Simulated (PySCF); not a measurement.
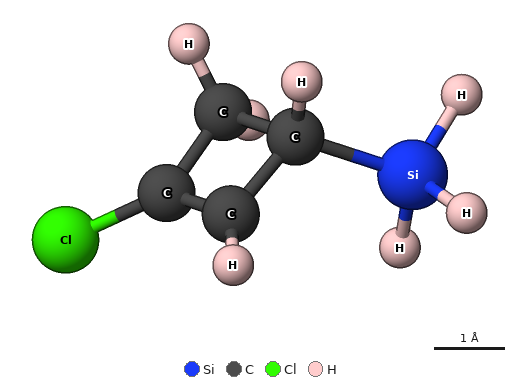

Starting structure of C$_{4}$H$_{7}$ClSi. Style: ball-and-stick. Shown from a free direction.

The start comes from GFN2-xTB. Its atoms were then displaced at random by about 0.01 Å.

Theory: PBE0-D3(BJ)/def2-SVP geometry optimisation, gas phase (PySCF 2.14.0, density-fitted response routines).

```xyz
13

Si   -1.8524   -0.0289   -0.0597
C    -0.1127    0.2291    0.6018
C     0.7642    1.1192   -0.2341
C     1.6564    0.1323   -0.5162
Cl    3.0355   -0.0156   -1.4761
C     0.8926   -0.9055    0.2811
H    -2.5100   -1.0604    0.7190
H    -1.7824   -0.3802   -1.4779
H    -2.6037    1.2611    0.1071
H    -0.1178    0.5010    1.6714
H     0.7217    2.1591   -0.4727
H     1.4465   -1.2964    1.1494
H     0.4679   -1.7318   -0.3034
```

> Where does the relaxation end?

Over 7 geometry steps the energy falls by 9.45 kJ/mol. H7 moves most after the best rigid fit: 0.082 Å. Largest moves by element: H 0.082 Å, C 0.044 Å, Si 0.031 Å, Cl 0.031 Å. Among the contacts that change: Si1–H7 1.450 → 1.496 Å, Si1–H8 1.463 → 1.495 Å, C4–Cl5 1.687 → 1.711 Å, C3–H11 1.068 → 1.091 Å. Bond angles that change, for instance: C3–C4–C6 93.3° → 96.0°, H7–Si1–H8 111.8° → 109.1°, C2–Si1–H9 107.8° → 110.4°.

Step by step:

```json
{"step": "0", "E − E(0), kJ/mol": "0.00"}
{"step": "1", "E − E(0), kJ/mol": "-4.87"}
{"step": "2", "E − E(0), kJ/mol": "-8.00"}
{"step": "3", "E − E(0), kJ/mol": "-8.88"}
{"step": "4", "E − E(0), kJ/mol": "-9.25"}
{"step": "5", "E − E(0), kJ/mol": "-9.36"}
{"step": "6", "E − E(0), kJ/mol": "-9.43"}
{"step": "7", "E − E(0), kJ/mol": "-9.45"}
```

Final geometry:

```xyz
13

Si   -1.8597   -0.0060   -0.0396
C    -0.0991    0.2345    0.6081
C     0.7980    1.1385   -0.2142
C     1.6341    0.1347   -0.5176
Cl    3.0431    0.0139   -1.4802
C     0.9068   -0.9178    0.2644
H    -2.5752   -1.0440    0.7663
H    -1.8015   -0.4481   -1.4669
H    -2.6253    1.2758    0.0444
H    -0.1277    0.4790    1.6854
H     0.7585    2.1992   -0.4665
H     1.4489   -1.3199    1.1342
H     0.5049   -1.7569   -0.3282
```

The end point in the same view:

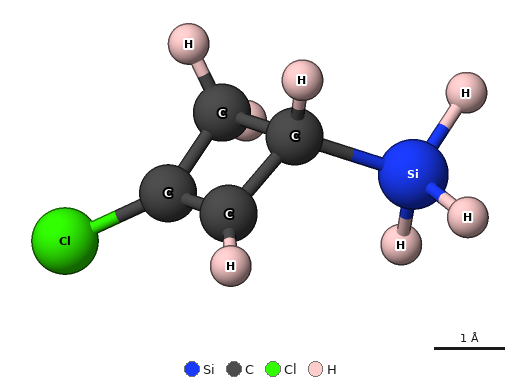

Cost: the PBE0-D3(BJ)/def2-SVP geometry optimisation behind this (13 atoms in its input) took 79 s of wall time on one thread of Arm Neoverse N1, with a peak memory of 0.5 GiB. The host was shared with other jobs.
